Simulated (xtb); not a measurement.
Geometry relaxation, with input and output: C$_{3}$H$_{6}$OSi (part 1 of 2)

System: C$_{3}$H$_{6}$OSi, SMILES C=C([SiH3])C=O.
Method: GFN-FF (xtb 6.7.1 later snapshot).

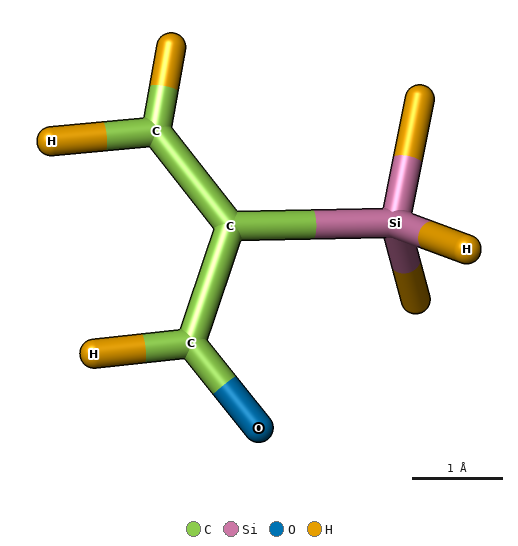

The structure as given in the input (stick view, seen at a tilt). Bond lengths as drawn: C–C 1.35 to 1.42 Å, C–H 0.98 to 1.20 Å, C–O 1.21 Å, C–Si 1.89 Å and H–Si 1.44 to 1.50 Å.

## The input (coord)
```
$coord
      1.646404988819      2.309679961301     -0.890306669095  c
     -0.112797752379      0.553198425723     -0.279150343130  c
      0.549059925510     -2.172712611788      1.939803866928  si
     -2.471346031263      0.285235261251     -1.527049886788  c
     -3.933767284588     -1.413042709689     -1.051443615742  o
      1.158742265098      3.906045002340     -2.412802315922  h
      3.320173211922      2.698793467623     -0.194603996314  h
      0.655319225498     -4.535682849804      0.481653394645  h
     -1.207875144338     -2.122370307828      4.024058398823  h
      3.208868343182     -1.829859600998      2.830431789464  h
     -2.948294007857      1.741817260851     -2.938372945703  h
$end
```

Run as:
```bash
xtb coord --opt normal --gff --chrg 0 -u 0 | tee out.txt
```

## Log
```
* xtb version 6.7.1
   ID    Z sym.   atoms
    1    6 c      1, 2, 4
    2   14 si     3
    3    8 o      5
    4    1 h      6-11

           -------------------------------------------------
          |                Calculation Setup                |
           -------------------------------------------------

          program call               : xtb coord --opt normal --gff --chrg 0 -u 0
          coordinate file            : coord
          omp threads                :                     1

          ==================== Thresholds ====================
          CN  :   150.00000
          rep :   500.00000
          disp:  2500.00000
          HB1 :   250.00000
          HB2 :   450.00000

          Pauling EN used:
          Z : 1  EN :  2.20
          Z : 6  EN :  2.55
          Z : 8  EN :  3.44
          Z :14  EN :  1.90
          electric field strengths (au): 0.000

           -------------------------------------------------
          |           Force Field Initialization            |
           -------------------------------------------------

          distances ...
          ----------------------------------------
          generating topology and atomic info file ...
          pair mat ...
          computing topology distances matrix with Floyd-Warshall algo ...
          making topology EEQ charges ...
          #fragments for EEQ constrain: 1
          ----------------------------------------
          generating topology and atomic info file ...
          pair mat ...
          computing topology distances matrix with Floyd-Warshall algo ...
          making topology EEQ charges ...
          #fragments for EEQ constrain: 1
          rings ...
          # BATM   60
          # H in HB   6

  atom   neighbors  erfCN metchar sp-hybrid imet pi  qest     coordinates
    1  c       3    2.78   0.00         2    0    1  -0.047    1.646405    2.309680   -0.890307
    2  c       3    2.78   0.00         2    0    1  -0.011   -0.112798    0.553198   -0.279150
    3  si      4    3.49   0.07         3    0    0   0.076    0.549060   -2.172713    1.939804
    4  c       3    2.83   0.00         2    0    1   0.101   -2.471346    0.285235   -1.527050
    5  o       1    0.98   0.00         2    0    1  -0.388   -3.933767   -1.413043   -1.051444
    6  h       1    0.94   0.02         0    0    0   0.062    1.158742    3.906045   -2.412802
    7  h       1    0.98   0.00         0    0    0   0.062    3.320173    2.698793   -0.194604
    8  h       1    0.96   0.01         0    0    0   0.027    0.655319   -4.535683    0.481653
    9  h       1    0.96   0.01         0    0    0   0.027   -1.207875   -2.122370    4.024058
   10  h       1    0.95   0.01         0    0    0   0.027    3.208868   -1.829860    2.830432
   11  h       1    0.97   0.01         0    0    0   0.063   -2.948294    1.741817   -2.938373

          #atoms :   11
          #bonds :   10
          #angl  :   15
          #tors  :   17
          #nmol  :   1
          #optfrag :   1
           -------------------------------------------------
          |                   G F N - F F                   |
          |          A general generic force-field          |
          |                  Version 1.0.3                  |
           -------------------------------------------------
          Number of HB bonds (bound hydrogen)     26
          Number of HB bonds (unbound hydrogen)   10
          Number of XB bonds                      0

 E+G (total)                   0 d,  0 h,  0 min,  0.000 sec
 distance/D3 list               ...        0 min,  0.000 sec (  0.931%)
 non bonded repulsion           ...        0 min,  0.000 sec (  6.837%)
 dCN                            ...        0 min,  0.000 sec (  3.707%)
 EEQ energy and q               ...        0 min,  0.000 sec ( 14.731%)
 D3                             ...        0 min,  0.000 sec (  9.278%)
 EEQ gradient                   ...        0 min,  0.000 sec (  2.792%)
 bonds                          ...        0 min,  0.000 sec (  7.677%)
 bend and torsion               ...        0 min,  0.000 sec ( 14.705%)
 bonded ATM                     ...        0 min,  0.000 sec (  4.299%)
 HB/XB (incl list setup)        ...        0 min,  0.000 sec ( 26.459%)

         :::::::::::::::::::::::::::::::::::::::::::::::::::::
         ::                     SUMMARY                     ::
         :::::::::::::::::::::::::::::::::::::::::::::::::::::
         :: total energy              -1.644754197047 Eh    ::
         :: gradient norm              0.184921566694 Eh/a0 ::
         ::.................................................::
         :: bond energy               -1.687147450328 Eh    ::
         :: angle energy               0.022801101206 Eh    ::
         :: torsion energy             0.000397789920 Eh    ::
         :: repulsion energy           0.096071923304 Eh    ::
         :: electrostat energy        -0.071271806340 Eh    ::
         :: dispersion energy         -0.005289153419 Eh    ::
         :: HB energy                 -0.000000038221 Eh    ::
         :: XB energy                  0.000000000000 Eh    ::
         :: bonded atm energy         -0.000316563168 Eh    ::
         :: external energy            0.000000000000 Eh    ::
         :: add. restraining           0.000000000000 Eh    ::
         :: total charge              -0.000000000000 e     ::
         :::::::::::::::::::::::::::::::::::::::::::::::::::::

      -----------------------------------------------------------
     |                   =====================                   |
     |                        A N C O P T                        |
     |                   =====================                   |
     |               Approximate Normal Coordinate               |
     |                Rational Function Optimizer                |
      -----------------------------------------------------------

          ...................................................
          :                      SETUP                      :
          :.................................................:
          :   optimization level            normal          :
          :   max. optcycles                   200          :
          :   ANC micro-cycles                  20          :
          :   degrees of freedom                27          :
          :.................................................:
          :   RF solver                   davidson          :
          :   write xtbopt.log                true          :
          :   linear?                        false          :
          :   energy convergence         0.5000000E-05 Eh   :
          :   grad. convergence          0.1000000E-02 Eh/α :
          :   maximum RF displ.          1.0000000          :
          :   Hlow (freq-cutoff)         0.1000000E-01      :
          :   Hmax (freq-cutoff)         5.0000000          :
          :   S6 in model hess.         20.0000000          :
          ...................................................

generating ANC from exact Hessian ...
Using GFN-FF Lindh-Hessian
 Shifting diagonal of input Hessian by    9.9517604313781715E-003
 Lowest  eigenvalues of input Hessian
    0.000000    0.000000    0.000000    0.000000    0.000000    0.000000
    0.010000    0.019063    0.020149    0.022560    0.034988    0.041374
    0.047821    0.058035    0.065159    0.076896    0.159927    0.189909
 Highest eigenvalues
    0.895306    0.999572    1.710169    2.168990    2.363010    2.785675

........................................................................
.............................. CYCLE    1 ..............................
........................................................................
     iter. time                 ...        0 min,  0.000 sec
 * total energy  :    -1.6447542 Eh     change        0.0000000E+00 Eh
   gradient norm :     0.1849216 Eh/α   predicted     0.0000000E+00 (   0.00%)
   displ. norm   :     0.2159601 α      lambda       -0.2720512E-01
   maximum displ.:     0.0896327 α      in ANC's #12, #13, #17, ...

........................................................................
.............................. CYCLE    2 ..............................
........................................................................
     iter. time                 ...        0 min,  0.000 sec
 * total energy  :    -1.6626147 Eh     change       -0.1786047E-01 Eh
   gradient norm :     0.0631368 Eh/α   predicted    -0.1423697E-01 ( -20.29%)
   displ. norm   :     0.1484630 α      lambda       -0.5279848E-02
   maximum displ.:     0.0666981 α      in ANC's #10, #12, #8, ...

........................................................................
.............................. CYCLE    3 ..............................
........................................................................
     iter. time                 ...        0 min,  0.000 sec
 * total energy  :    -1.6657590 Eh     change       -0.3144298E-02 Eh
   gradient norm :     0.0201616 Eh/α   predicted    -0.2698114E-02 ( -14.19%)
   displ. norm   :     0.1046603 α      lambda       -0.1150941E-02
   maximum displ.:     0.0563975 α      in ANC's #10, #2, #16, ...

........................................................................
.............................. CYCLE    4 ..............................
........................................................................
     iter. time                 ...        0 min,  0.000 sec
 * total energy  :    -1.6666220 Eh     change       -0.8630049E-03 Eh
   gradient norm :     0.0184304 Eh/α   predicted    -0.5817761E-03 ( -32.59%)
   displ. norm   :     0.1588368 α      lambda       -0.1098286E-02
   maximum displ.:     0.0869112 α      in ANC's #2, #10, #16, ...

........................................................................
.............................. CYCLE    5 ..............................
........................................................................
     iter. time                 ...        0 min,  0.000 sec
 * total energy  :    -1.6673468 Eh     change       -0.7248200E-03 Eh
   gradient norm :     0.0175182 Eh/α   predicted    -0.5629969E-03 ( -22.33%)
   displ. norm   :     0.0975832 α      lambda       -0.4436780E-03
   maximum displ.:     0.0585748 α      in ANC's #2, #10, #3, ...

........................................................................
.............................. CYCLE    6 ..............................
........................................................................
     iter. time                 ...        0 min,  0.000 sec
 * total energy  :    -1.6676547 Eh     change       -0.3079456E-03 Eh
   gradient norm :     0.0113848 Eh/α   predicted    -0.2239530E-03 ( -27.28%)
   displ. norm   :     0.0569391 α      lambda       -0.2322880E-03
   maximum displ.:     0.0262534 α      in ANC's #2, #10, #13, ...

........................................................................
.............................. CYCLE    7 ..............................
........................................................................
     iter. time                 ...        0 min,  0.000 sec
 * total energy  :    -1.6677983 Eh     change       -0.1435947E-03 Eh
   gradient norm :     0.0032963 Eh/α   predicted    -0.1165204E-03 ( -18.85%)
   displ. norm   :     0.0277747 α      lambda       -0.4075997E-04
   maximum displ.:     0.0154628 α      in ANC's #4, #6, #9, ...
```

Run time: the xtb run behind this (11 atoms in its input) took 0.02 s of wall time on one thread of Arm Neoverse V1. The host was shared with other jobs, which can slow a run.
